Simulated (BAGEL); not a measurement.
# triplet CH3FGeO: levels of theory compared

Aim: a comparison of 3 runs (ROHF/6-31G*, UHF/6-31G*, ROHF/def2-SVP) of triplet CH3FGeO. 

The calculation is run with BAGEL 1.2.2.

1 further run of the same task is left out (it didn't finish).

**1. The structure to begin with**

CH3FGeO has 7 atoms, charge 0, and is taken as a triplet. SMILES of the parent species: `O=[CH][GeH2][F]`. Geometry: a GFN2-xTB relaxation, a rough one for these elements and not checked as a minimum. That shape belongs to the parent species and isn't relaxed for this state.

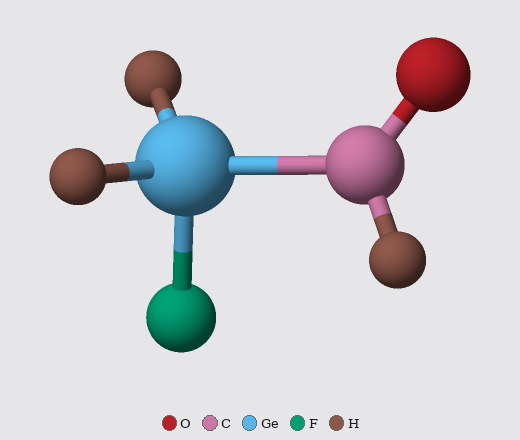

Viewed from a chosen angle; oxygen red, carbon pink, germanium blue, fluorine teal, hydrogen brown.

**2. The energy at ROHF/6-31G(d) (density fitting with qzvpp-jkfit, spherical functions) (run 1)**

job.json

```json
{ "bagel" : [

{
  "title" : "molecule",
  "basis" : "6-31gs.json",
  "df_basis" : "qzvpp-jkfit",
  "angstrom" : true,
  "geometry" : [
    { "atom" : "O", "xyz" : [      -1.110160,       1.823780,      -0.586570 ] },
    { "atom" : "C", "xyz" : [      -0.467430,       0.841770,      -0.794110 ] },
    { "atom" : "Ge", "xyz" : [       0.322220,      -0.363080,       0.623160 ] },
    { "atom" : "F", "xyz" : [       0.139830,      -1.920750,      -0.162650 ] },
    { "atom" : "H", "xyz" : [      -0.275510,       0.483530,      -1.827630 ] },
    { "atom" : "H", "xyz" : [       1.817080,      -0.327390,       0.828400 ] },
    { "atom" : "H", "xyz" : [      -0.426030,      -0.537870,       1.919390 ] }
  ]
},

{ "title" : "rohf", "nopen" : 2 },

{ "title" : "print", "file" : "orbitals.molden", "orbitals" : true }

]}
```

The basis set 6-31G* is read from a file made from the Basis Set Exchange's data (not shown).

Command:

```
$ BAGEL_NUM_THREADS=1 BAGEL job.json > job.out
```

Standard output:

```text
* using 1 threads per process

  ===============================================================
  ===============================================================

  *** Geometry ***

  { "atom" : "O", "xyz" : [     -2.097898,      3.446445,     -1.108457 ] },
  { "atom" : "C", "xyz" : [     -0.883315,      1.590715,     -1.500650 ] },
  { "atom" : "Ge", "xyz" : [      0.608908,     -0.686122,      1.177602 ] },
  { "atom" : "F", "xyz" : [      0.264240,     -3.629691,     -0.307364 ] },
  { "atom" : "H", "xyz" : [     -0.520638,      0.913739,     -3.453720 ] },
  { "atom" : "H", "xyz" : [      3.433784,     -0.618677,      1.565449 ] },
  { "atom" : "H", "xyz" : [     -0.805080,     -1.016427,      3.627121 ] },

  Number of auxiliary basis functions:      549

  Since a DF basis is specified, we compute 2- and 3-index integrals:
    o Being stored without compression. Storage requirement is 0.028 GB

  Number of basis functions:       80
  Number of electrons      :       58

    * METHOD: MOLECULE                             0.33

  *** Open-shell HF ***

  === Nuclear Repulsion ===
   268.9859057027

      * DIIS with orbital gradients will be used.

  === ROHF iteration (6-31gs.json) ===
      0      -2288.57564154          0.04375317           0.23
      1      -2288.70949106          0.03648015           0.22
      2      -2288.77890472          0.02755289           0.22
      3      -2288.87504030          0.00334596           0.22
      4      -2288.87972749          0.00237936           0.22
      5      -2288.88477667          0.00177048           0.22
      6      -2288.88864765          0.00068997           0.22
      7      -2288.89037679          0.00028016           0.22
      8      -2288.89060505          0.00015081           0.22
      9      -2288.89054655          0.00007665           0.22
[... 16 lines of this table left out ...]
     26      -2288.89063787          0.00000004           0.22
     27      -2288.89063788          0.00000002           0.22
     28      -2288.89063788          0.00000001           0.22
     29      -2288.89063788          0.00000001           0.22
    * SCF iteration converged.

    * S^2 (ROHF) is 2.0000

    * Permanent dipole moment:
           (   -0.352983,    -0.552551,    -0.300377) a.u.

    * METHOD: ROHF                                 6.94

    * METHOD: PRINT                                0.01

  ===============================================================
```

It took 7.5 s on 1 thread of Arm Neoverse V2, shared host; peak memory 0.13 GiB.

**3. A single-point energy at UHF/6-31G(d) (density fitting with qzvpp-jkfit, spherical functions) (run 2)**

calc.json

```json
{ "bagel" : [

{
  "title" : "molecule",
  "basis" : "6-31gs.json",
  "df_basis" : "qzvpp-jkfit",
  "angstrom" : true,
  "geometry" : [
    { "atom" : "O", "xyz" : [   -1.110160,    1.823780,   -0.586570 ] },
    { "atom" : "C", "xyz" : [   -0.467430,    0.841770,   -0.794110 ] },
    { "atom" : "Ge", "xyz" : [    0.322220,   -0.363080,    0.623160 ] },
    { "atom" : "F", "xyz" : [    0.139830,   -1.920750,   -0.162650 ] },
    { "atom" : "H", "xyz" : [   -0.275510,    0.483530,   -1.827630 ] },
    { "atom" : "H", "xyz" : [    1.817080,   -0.327390,    0.828400 ] },
    { "atom" : "H", "xyz" : [   -0.426030,   -0.537870,    1.919390 ] }
  ]
},
{
  "title" : "uhf",
  "nopen" : 2
},
{
  "title" : "print",
  "file" : "orbitals.molden",
  "orbitals" : true
}

]}
```

The basis set 6-31G* is read from a file made from the Basis Set Exchange's data (not shown).

Command:

```
$ BAGEL_NUM_THREADS=1 BAGEL calc.json > calc.out
```

Standard output:

```text
* using 1 threads per process

  ===============================================================
  ===============================================================

  *** Geometry ***

  { "atom" : "O", "xyz" : [     -2.097898,      3.446445,     -1.108457 ] },
  { "atom" : "C", "xyz" : [     -0.883315,      1.590715,     -1.500650 ] },
  { "atom" : "Ge", "xyz" : [      0.608908,     -0.686122,      1.177602 ] },
  { "atom" : "F", "xyz" : [      0.264240,     -3.629691,     -0.307364 ] },
  { "atom" : "H", "xyz" : [     -0.520638,      0.913739,     -3.453720 ] },
  { "atom" : "H", "xyz" : [      3.433784,     -0.618677,      1.565449 ] },
  { "atom" : "H", "xyz" : [     -0.805080,     -1.016427,      3.627121 ] },

  Number of auxiliary basis functions:      549

  Since a DF basis is specified, we compute 2- and 3-index integrals:
    o Being stored without compression. Storage requirement is 0.028 GB

  Number of basis functions:       80
  Number of electrons      :       58

    * METHOD: MOLECULE                             0.33

  *** Open-shell HF ***

  === Nuclear Repulsion ===
   268.9859057027

      * DIIS with orbital gradients will be used.

  === UHF iteration (6-31gs.json) ===
      0      -2288.57564154          0.04375317           0.22
      1      -2288.72333665          0.03567103           0.21
      2      -2288.80136386          0.02592944           0.22
      3      -2288.88636916          0.00298197           0.21
      4      -2288.89246610          0.00221238           0.22
      5      -2288.89766419          0.00143169           0.22
      6      -2288.90039028          0.00050400           0.22
      7      -2288.90055542          0.00024708           0.22
      8      -2288.90062734          0.00014243           0.21
      9      -2288.90065767          0.00009024           0.21
[... 15 lines of this table left out ...]
     25      -2288.90067348          0.00000002           0.22
     26      -2288.90067348          0.00000002           0.22
     27      -2288.90067348          0.00000001           0.22
     28      -2288.90067348          0.00000001           0.22
    * SCF iteration converged.

    * S^2 (UHF) is 2.0195

    * Permanent dipole moment:
           (   -0.362200,    -0.538692,    -0.313574) a.u.

    * METHOD: UHF                                  6.58

    * METHOD: PRINT                                0.01

  ===============================================================
```

It took 7.2 s on 1 thread of Arm Neoverse V2, shared host; peak memory 0.13 GiB.

**4. The energy at ROHF/def2-SVP (density fitting with qzvpp-jkfit) (run 3)**

input.json

```json
{ "bagel" : [

{
  "title" : "molecule",
  "basis" : "svp",
  "df_basis" : "qzvpp-jkfit",
  "angstrom" : true,
  "geometry" : [
    { "atom" : "O", "xyz" : [      -1.110160,       1.823780,      -0.586570 ] },
    { "atom" : "C", "xyz" : [      -0.467430,       0.841770,      -0.794110 ] },
    { "atom" : "Ge", "xyz" : [       0.322220,      -0.363080,       0.623160 ] },
    { "atom" : "F", "xyz" : [       0.139830,      -1.920750,      -0.162650 ] },
    { "atom" : "H", "xyz" : [      -0.275510,       0.483530,      -1.827630 ] },
    { "atom" : "H", "xyz" : [       1.817080,      -0.327390,       0.828400 ] },
    { "atom" : "H", "xyz" : [      -0.426030,      -0.537870,       1.919390 ] }
  ]
},

{ "title" : "rohf", "nopen" : 2 },

{ "title" : "print", "file" : "orbitals.molden", "orbitals" : true }

]}
```

Command:

```
$ BAGEL_NUM_THREADS=1 BAGEL input.json > input.out
```

Standard output:

```text
* using 1 threads per process

  ===============================================================
  ===============================================================

  *** Geometry ***

  { "atom" : "O", "xyz" : [     -2.097898,      3.446445,     -1.108457 ] },
  { "atom" : "C", "xyz" : [     -0.883315,      1.590715,     -1.500650 ] },
  { "atom" : "Ge", "xyz" : [      0.608908,     -0.686122,      1.177602 ] },
  { "atom" : "F", "xyz" : [      0.264240,     -3.629691,     -0.307364 ] },
  { "atom" : "H", "xyz" : [     -0.520638,      0.913739,     -3.453720 ] },
  { "atom" : "H", "xyz" : [      3.433784,     -0.618677,      1.565449 ] },
  { "atom" : "H", "xyz" : [     -0.805080,     -1.016427,      3.627121 ] },

  Number of auxiliary basis functions:      549

  Since a DF basis is specified, we compute 2- and 3-index integrals:
    o Being stored without compression. Storage requirement is 0.035 GB

  Number of basis functions:       89
  Number of electrons      :       58

    * METHOD: MOLECULE                             0.32

  *** Open-shell HF ***

  === Nuclear Repulsion ===
   268.9859057027

      * DIIS with orbital gradients will be used.

  === ROHF iteration (svp) ===
      0      -2288.46349435          0.03723873           0.26
      1      -2288.59568500          0.03040511           0.26
      2      -2288.65984764          0.02250504           0.26
      3      -2288.74190900          0.00295468           0.26
      4      -2288.74651203          0.00211315           0.26
      5      -2288.75132738          0.00154155           0.26
      6      -2288.75482260          0.00059163           0.25
      7      -2288.75644227          0.00022294           0.26
      8      -2288.75664836          0.00011484           0.26
      9      -2288.75660114          0.00005728           0.26
[... 15 lines of this table left out ...]
     25      -2288.75667489          0.00000003           0.25
     26      -2288.75667490          0.00000002           0.26
     27      -2288.75667490          0.00000001           0.25
     28      -2288.75667490          0.00000001           0.26
    * SCF iteration converged.

    * S^2 (ROHF) is 2.0000

    * Permanent dipole moment:
           (   -0.343696,    -0.590758,    -0.319077) a.u.

    * METHOD: ROHF                                 7.70

    * METHOD: PRINT                                0.01

  ===============================================================
```

Wall time 8.4 s (1 thread of Arm Neoverse V2, shared host); peak memory 0.14 GiB.

**5. The series**

| run | level | energy (Eh) | dipole moment (D) | ⟨S²⟩ | wall time |
| --- | --- | --- | --- | --- | --- |
| 1 | ROHF/6-31G* (density fitting with qzvpp-jkfit, spherical functions) | -2288.890638 | 1.83 | 2.000 | 7.5 s |
| 2 | UHF/6-31G* (density fitting with qzvpp-jkfit, spherical functions) | -2288.900673 | 1.83 | 2.019 | 7.2 s |
| 3 | ROHF/def2-SVP (density fitting with qzvpp-jkfit) | -2288.756675 | 1.92 | 2.000 | 8.4 s |

**6. Summary of results**

```
            quantity           value
 run 3: total energy  -2288.75667 Eh
run 3: dipole moment          1.92 D
         run 3: ⟨S²⟩           2.000
```

**Reading.** The dipole moment (its size) runs from 1.83 D (UHF/6-31G*) to 1.92 D (ROHF/def2-SVP). The two ends differ in method and basis. All runs together took 23 s, the longest 8.4 s.
